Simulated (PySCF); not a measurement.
# CHS (thioformyl radical): UTPSS/cc-pVTZ

Aim: the energy change on altering one bond length of CHS (thioformyl radical) at UTPSS/cc-pVTZ, from 2 runs. 

Program for the calculation: PySCF 2.14.0.

2 further runs of the same task are left out: 2 set aside as unsound or not needed. Runs told in other sessions of the task aren't counted.

### Step 1. Starting point

CHS has 3 atoms, charge 0, and is taken as a doublet. SMILES: `[CH]=S`. Geometry: relaxed at GFN2-xTB.

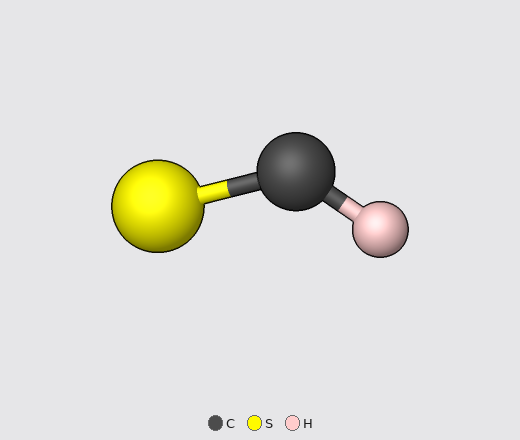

The structure, seen from a chosen angle (carbon dark grey, sulfur yellow, hydrogen pink).

### Step 2. The energy at UTPSS/cc-pVTZ

Contents of job.py:

```python
# [CH]=S
from pyscf import gto, dft

mol = gto.M(
    atom='''
C     -0.162530     0.369280    -0.045900
S      1.131220    -0.233320     0.594460
H     -0.968690    -0.135960    -0.548560
''',
    max_memory=1860,
    basis='cc-pvtz',
    charge=0,
    verbose=3,
    spin=1,
)

mf = dft.UKS(mol, xc='tpss')
mf.conv_tol = 1e-10
mf.grids.level = 5
mf.kernel()
if not mf.converged:
    mf = mf.newton().run(mf.mo_coeff, mf.mo_occ)

energy = mf.e_tot
print('E(%s) = %.9f' % ('TPSS', energy))
```

Launch:

```sh
$ OMP_NUM_THREADS=1 python job.py
```

What it wrote:

```text
converged SCF energy = -436.870773233548  <S^2> = 0.75656368  2S+1 = 2.0065529
E(TPSS) = -436.870773234
```

Run time: 8.4 s. Hardware: 1 thread of AMD EPYC 9R45 (Zen 5), shared host; peak memory 0.41 GiB.

### Step 3. The distorted shape

Contents of job.py:

```python
from pyscf import gto, dft

mol = gto.M(
    atom=[
    ('C', (-1.197524, 0.851357, -0.558185)),
    ('S', (1.131220, -0.233320, 0.594460)),
    ('H', (-2.003684, 0.346117, -1.060845)),
],
    max_memory=1860,
    basis='cc-pvtz',
    spin=1,
    verbose=4,
)

mf = dft.UKS(mol, xc='tpss')
mf.conv_tol = 1e-10
mf.grids.level = 5
mf.kernel()
if not mf.converged:
    mf = mf.newton().run(mf.mo_coeff, mf.mo_occ)

etot = mf.e_tot
print('E = %.10f Eh' % etot)
```

Launch:

```sh
$ OMP_NUM_THREADS=1 python job.py
```

What it wrote:

```text
PySCF version 2.14.0

[INPUT] num. atoms = 3
[INPUT] num. electrons = 23
[INPUT] charge = 0
[INPUT] spin (= nelec alpha-beta = 2S) = 1
[INPUT] symmetry False subgroup None
[INPUT] Mole.unit = angstrom
[INPUT] Symbol           X                Y                Z      unit          X                Y                Z       unit  Magmom
[INPUT]  1 C     -1.197524000000   0.851357000000  -0.558185000000 AA   -2.262992387594   1.608831564231  -1.054816776840 Bohr   0.0
[INPUT]  2 S      1.131220000000  -0.233320000000   0.594460000000 AA    2.137695986630  -0.440910899384   1.123366592009 Bohr   0.0
[INPUT]  3 H     -2.003684000000   0.346117000000  -1.060845000000 AA   -3.786414000173   0.654066337056  -2.004706510614 Bohr   0.0

nuclear repulsion = 23.3498441721939
number of shells = 24
number of NR pGTOs = 117
number of NR cGTOs = 78
basis = cc-pvtz
ecp = {}

[... 35 lines left out ...]
WARN: HOMO -0.242267295896058 >= LUMO -0.242267295896061
[... 37 lines left out ...]
WARN: HOMO -0.199189616874547 >= LUMO -0.198823481822901
[... 90 lines left out ...]
converged SCF energy = -436.668907424531  <S^2> = 1.4437545  2S+1 = 2.6028865
E = -436.6689074245 Eh
```

Wall time 18 s (1 thread of AMD EPYC 9R45 (Zen 5), shared host); peak memory 0.41 GiB.

### Step 4. Outcome

Level: UTPSS/cc-pVTZ.

```
                                                         quantity          value
                                        first shape: total energy  -436.87077 Eh
                                       first shape: dipole moment         1.02 D
                  first shape: HOMO energy (highest over α and β)       -4.92 eV
                   first shape: LUMO energy (lowest over α and β)       -3.41 eV
                                                first shape: ⟨S²⟩          0.757
                                    distorted shape: total energy  -436.66891 Eh
                                   distorted shape: dipole moment         1.61 D
              distorted shape: HOMO energy (highest over α and β)       -6.09 eV
               distorted shape: LUMO energy (lowest over α and β)       -5.44 eV
                                            distorted shape: ⟨S²⟩          1.444
energy change with the C1–S2 bond stretched from 1.564 to 2.816 Å       5.493 eV
```

What this shows: With the C1–S2 bond stretched from 1.564 to 2.816 Å the energy rises by 5.49 eV (127 kcal/mol). The first shape isn't relaxed at this level, so the change isn't measured from a minimum. Mulliken charges (first shape) run from -0.17 on C1 to +0.14 on H3; they depend strongly on the basis. ⟨S²⟩ (distorted shape) is 1.44 where a pure doublet has 0.75: the reference is spin-contaminated. Mulliken charges (distorted shape) run from -0.10 on C1 to +0.11 on H3; they depend strongly on the basis.
